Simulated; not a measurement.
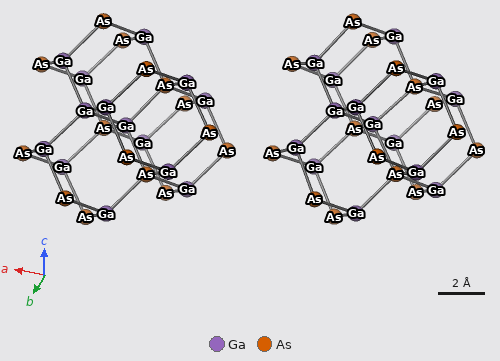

Two geometries of a defect cell of composition Ga32As32, drawn at one scale. One is the start of a relaxation, the other its converged end. Style: ball-and-stick. Shown: the atoms within 5.0 Å of the atom that moves most (axes of the cell of the calculation (origin shifted)), from a free direction.

Theory: DFT, PBEsol, PAW, plane waves. Settings: plane-wave cutoff 420 eV; k-point mesh 1 × 1 × 1; mesh shifted by (0.25, 0.25, 0.25); no spin polarisation; atoms relaxed in a fixed cell; force threshold 0.03 eV/Å; at most 80 steps.

Which geometry has the lower energy?

Answer. The right one is the relaxed one. A Ga atom moves most: 0.15 Å along [3 1 2]. By element the largest moves are Ga 0.15 Å, As 0.11 Å. The lattice vectors keep their values. Among the contacts that change: Ga–Ga 2.488 → 2.352 Å, Ga–Ga 2.458 → 2.344 Å, As–Ga 2.389 → 2.498 Å, As–Ga 2.443 → 2.528 Å. Bond angles that change, for instance: Ga–As–Ga 106.5° → 113.8°, Ga–Ga–As 108.7° → 114.3°, Ga–As–Ga 109.0° → 113.8°. Over 4 geometry steps the energy falls by 0.897 eV per cell of the calculation. The largest force component goes from 0.98 to 0.014 eV/Å. The run took 5.4 s on 1 × NVIDIA GB200 with 8 threads of Arm Neoverse-V2, peak memory 2 GiB.
